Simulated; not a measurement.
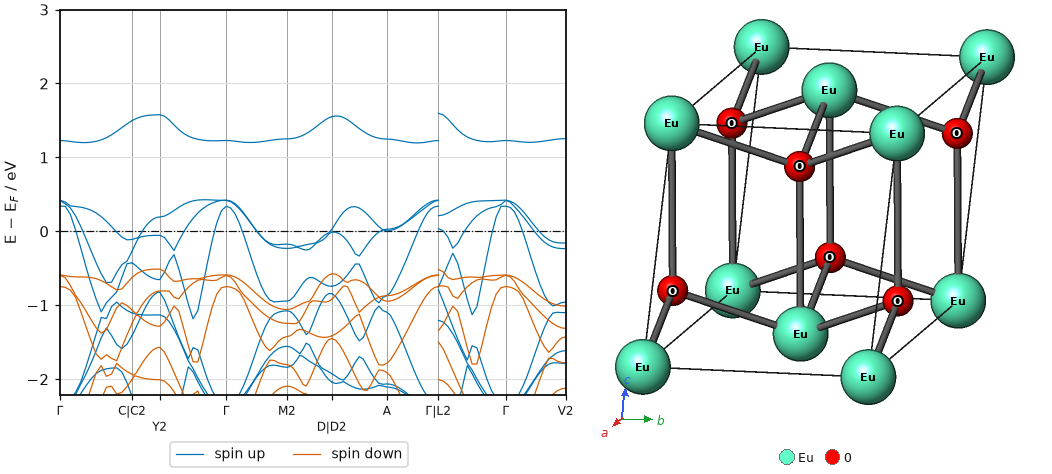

Band structure of EuO$_{2}$, space group C2/m, 3 atoms in the cell, CdI2 type, beside the structure. Level of theory: DFT PBE+U, scalar-relativistic, plane waves, PAW, Ueff = 6 eV on Eu f, spin-polarised, 10×10×6 k mesh, Gaussian smearing of 0.05 eV. Energies are counted from the Fermi level.

A half-metal: spin-up bands cross the Fermi level, while the spin-down bands leave a gap of 5.60 eV along the path around it. The cell's moment is 5.0 μB, a whole number as a half-metal requires. At Γ the nearest levels lie 0.59 eV below and 0.34 eV above the Fermi level.

The structure was built from a prototype or by substitution, so it need not be a known phase. The cell is at −12 GPa in this functional. Spin-orbit coupling is left out, which matters for Eu.

The run behind this (3 atoms in its input, 2 SCF iterations) needed 63 s of wall time on 2 threads of Arm Neoverse V2, with a peak memory of 1.4 GiB. The host was shared, so the time is rough. The program was a development build.
